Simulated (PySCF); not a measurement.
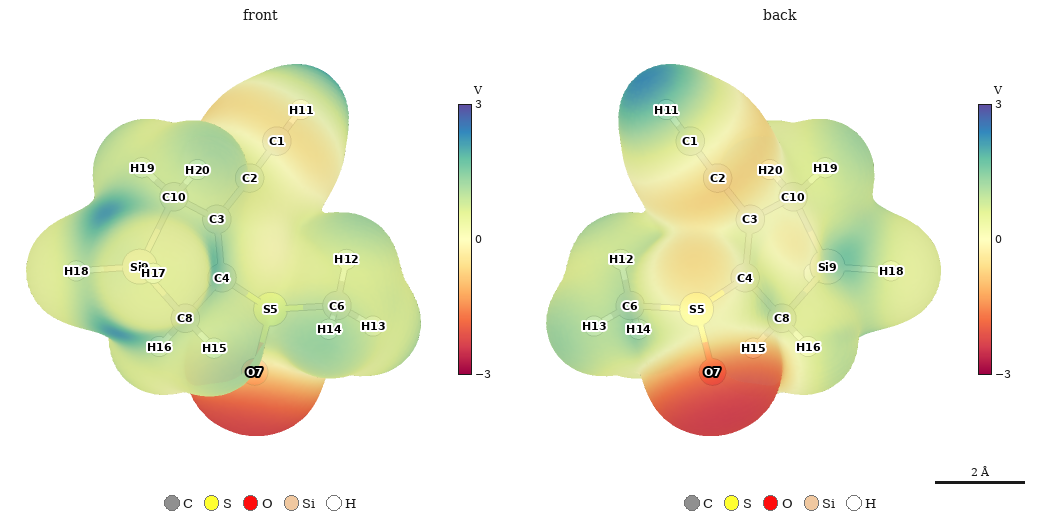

*C7H10OSSi. The electrostatic potential painted on the density surface at 0.004 e/bohr³, seen from the front and from behind; red is negative and blue positive.*

Geometry: GFN2-xTB.

Theory: PBE0/pcSseg-1, SCF density, gas phase, non-relativistic (PySCF).

Input

```
{"job": {"kind": "nmr", "xc": "PBE0", "basis": "pcSseg-1"}, "charge": 0, "multiplicity": 1}
C      0.133072     3.088215    -1.053697
C     -0.188813     1.981193    -0.713967
C     -0.615763     0.709718    -0.280741
C      0.122059    -0.396157    -0.405768
S      1.743665    -0.362698    -1.228954
C      2.651568     0.157361     0.303237
O      2.100524    -1.766943    -1.447853
C     -0.407944    -1.703635     0.070032
Si    -2.131165    -1.279248     0.774373
C     -1.969972     0.584621     0.373294
H      0.428132     4.044452    -1.368038
H      2.304652     1.147690     0.574492
H      3.710186     0.174912     0.065479
H      2.463202    -0.556872     1.097092
H      0.276322    -2.134408     0.804288
H     -0.424477    -2.410540    -0.761576
H     -2.224464    -1.528101     2.215164
H     -3.222466    -1.919619     0.039937
H     -2.736509     0.950383    -0.311846
H     -2.016957     1.230356     1.252016
```

Command:

```sh
OMP_NUM_THREADS=1 python probes_run.py task.json out
```

Q: Which sites attract a positive test charge, and which a negative one?

A: A positive charge is drawn to the negative regions and a negative charge to the positive ones. The most negative region (about −2.4 V, or −55 kcal/mol for a unit charge) lies over O7, the most positive (about +2.2 V, or +51 kcal/mol for a unit charge) over Si9 and H11. O7 is a likely acceptor of a hydrogen bond.

Q: How polar is the molecule by this calculation?

A: Its dipole moment is 3.62 D.

Cost: the PBE0/pcSseg-1 NMR shielding run behind this (20 atoms in its input) took 2 min (wall time) on one thread of Arm Neoverse N1, with a peak memory of 1.1 GiB. The host was shared with other jobs.
